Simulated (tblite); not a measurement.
```xyz
17
charge 0, multiplicity 1
Si    3.1105    1.0780    1.0338
O     1.7460    0.3518    0.5169
C     1.5284   -0.7586   -0.2054
C     0.2946   -1.1872   -0.4983
C    -0.9162   -0.5368   -0.0923
C    -2.2011   -0.9295   -0.3689
C    -3.1727   -0.0689    0.1738
C    -2.6237    0.9698    0.8577
S    -0.9055    0.9199    0.8543
H     3.8678    0.1653    1.8941
H     3.9490    1.4464   -0.1098
H     2.5211    2.2058    1.7304
H     2.4031   -1.2991   -0.5455
H     0.1833   -2.0869   -1.0840
H    -2.4321   -1.8093   -0.9431
H    -4.2321   -0.2168    0.0599
H    -3.1273    1.7681    1.3659
```

Describe the molecule in this file.

It has 17 atoms: 6 carbon, 8 hydrogen, 1 oxygen, 1 sulfur and 1 silicon (C6H8OSSi). As SMILES it reads `[SiH3]O/C=C\c1cccs1`. Independent rings (smallest set): 1 of 5 members, 1 of them aromatic. Among its groups: alkene, Si–H bond, Si–O bond. Coordination: 1 Si tetrahedral; 1 O bent; 6 C trigonal planar; 1 S bent.

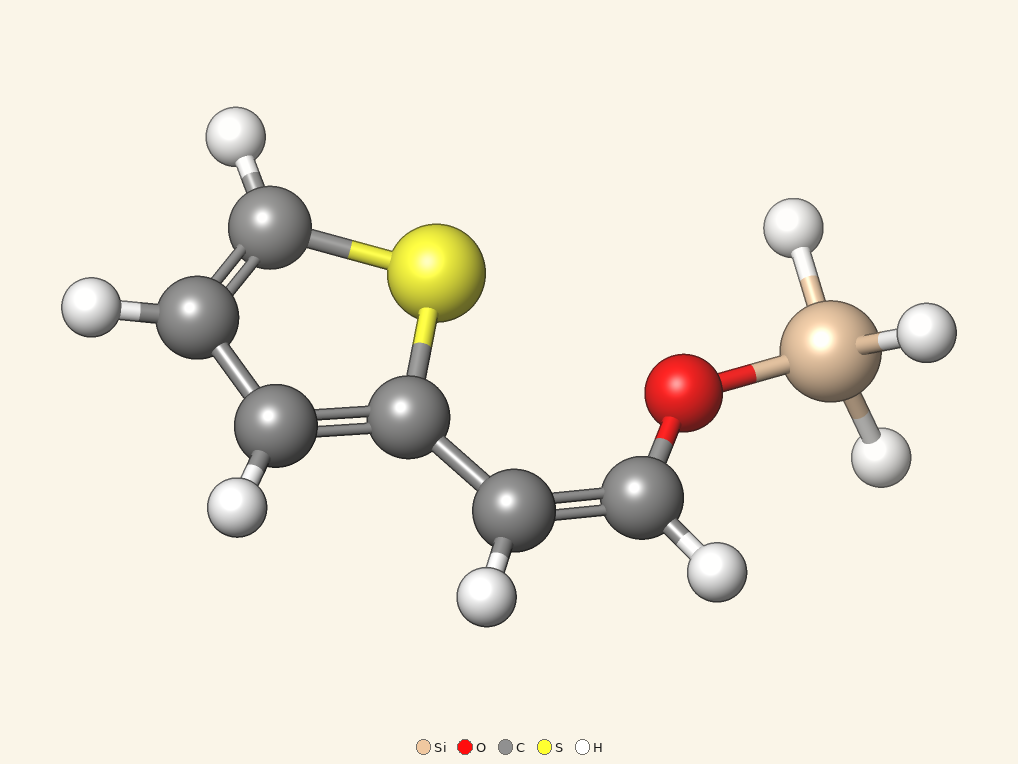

Simulated data, not a measurement (program: tblite).

Cost: the GFN2-xTB harmonic vibrations run behind this (17 atoms in its input) took 0.79 s of wall time on one thread of Arm Neoverse V1, with a peak memory of 0.18 GiB. The host was shared with other jobs, which can slow a run.
